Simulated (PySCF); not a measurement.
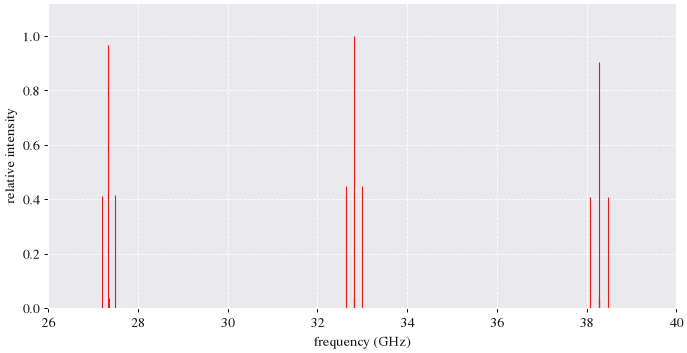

AlSiH₅O, SMILES [AlH2][O][SiH3], singlet. Simulated rotational absorption lines between 26 and 40 GHz at 3 K: rigid rotor with the equilibrium constants and dipole of one optimised conformer (PBE0-D3(BJ)/def2-SVP, PySCF), commonest isotopes; no centrifugal distortion, hyperfine structure, internal rotation or nuclear-spin weights; lines within 1 MHz of each other are summed.

### What are the rotational constants, and what kind of rotor is it?

Rotational constants A, B, C = 51.19, 2.763, 2.705 GHz; Ray's κ = −1.00, a near-prolate asymmetric top.

### Which dipole components drive the lines?

|μa|, |μb|, |μc| = 0.25, 0.02, 0.01 D; a-type lines carry 100 % of the intensity in this range.

Note: coarse grid, loose stop and no frequency check, small forces are noise and the end may be a saddle.

Run time: the PBE0-D3(BJ)/def2-SVP geometry optimisation behind this (8 atoms in its input) needed 4.8 s of wall time on one thread of Arm Neoverse V2, with a peak memory of 0.32 GiB. The host was shared with other jobs.
